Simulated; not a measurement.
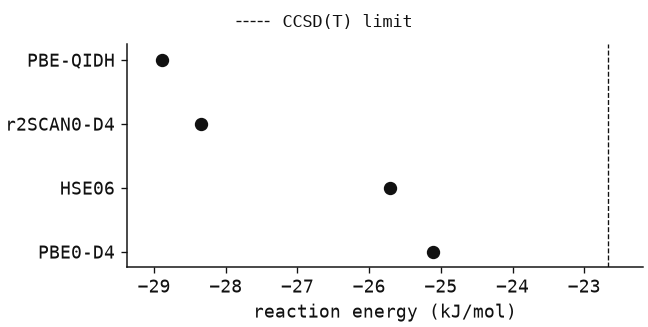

Electronic reaction energy of InGeH₄Cl ([Cl][InH][GeH3]) + HI (I) → GeH₃I ([GeH3][I]) + InH₂Cl ([Cl][InH2]) (SMILES in brackets) at several levels (functionals in def2-TZVPP unless a basis is named), isolated molecules at PBE0-D4 triple-zeta geometries, minima by their frequencies, no zero-point or thermal terms. The line is frozen-core CCSD(T) at the basis limit (MP2 extrapolated from triple and quadruple zeta, plus CCSD(T) less MP2 in a smaller set). PBE-QIDH holds a correlation term that converges slowly with the basis, so part of the distance to the limit is basis error. No dispersion term is added to PBE-QIDH and HSE06. Core potentials past Kr.

### Which level comes closest to the line (CCSD(T) limit), and which misses most?

Closest PBE0-D4 (−25.1 kJ/mol), against −22.7 kJ/mol; farthest PBE-QIDH (−28.9 kJ/mol).

### What range do the values span, the line included?

From −28.9 kJ/mol (PBE-QIDH) to −22.7 kJ/mol (CCSD(T) limit).

Known limits of this run: no scalar relativity up to krypton; outer-core shells are correlated without core-valence functions, which makes the correlated values less sure; spin-orbit coupling is left out, and with In and I it can shift these values.
